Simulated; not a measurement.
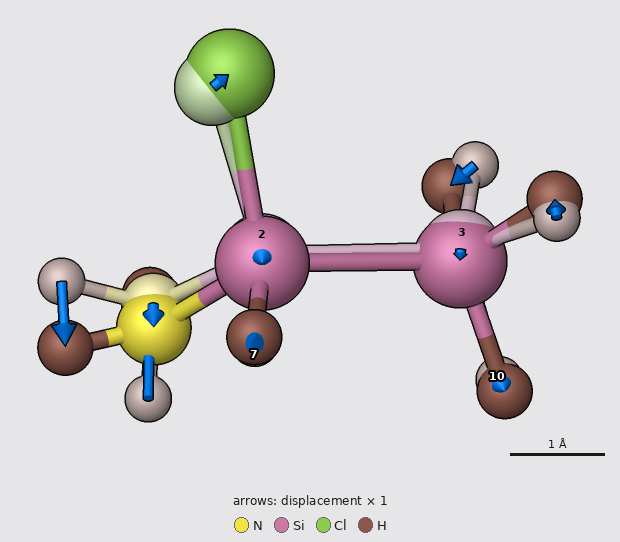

A relaxation of Si2NH6Cl (coarse preliminary run). The starting structure is drawn faded, the final one solid; blue arrows show the displacements, at their true length. The two geometries are superimposed by the best rigid fit.

Style: ball-and-stick. Shown from a free direction.

The start comes from a force field.

Computed with an electronic-structure code, RKS PBE-D4/def2-SVP. Settings: force threshold 0.03 eV/Å; at most 200 steps.

Atoms of which element are displaced furthest, and by how much?

Hydrogen: up to 1.35 Å, against 0.28 Å for nitrogen.

What happened in the run?

An H atom moves most after the best rigid fit: 1.35 Å. Largest moves by element: H 1.35 Å, N 0.28 Å, Cl 0.23 Å, Si 0.21 Å. Near-neighbour distances that change, for instance: Cl–Si 1.982 → 2.117 Å, N–Si 1.652 → 1.733 Å, Si–Si 2.292 → 2.347 Å, H–N 1.075 → 1.024 Å. Bond angles that change, for instance: Si–N–H 110.0° → 119.1°, H–N–H 101.8° → 110.3°, Si–Si–Cl 111.5° → 104.6°. Over 13 accepted moves (14 points after the start) the energy falls by 69.1 kJ/mol. Largest force component: 3.1 eV/Å at the start, 0.01 eV/Å at the end. The line search rejected the trial step at point 8 of the run, counted from 0. The run took roughly 50 core-seconds on a shared host.
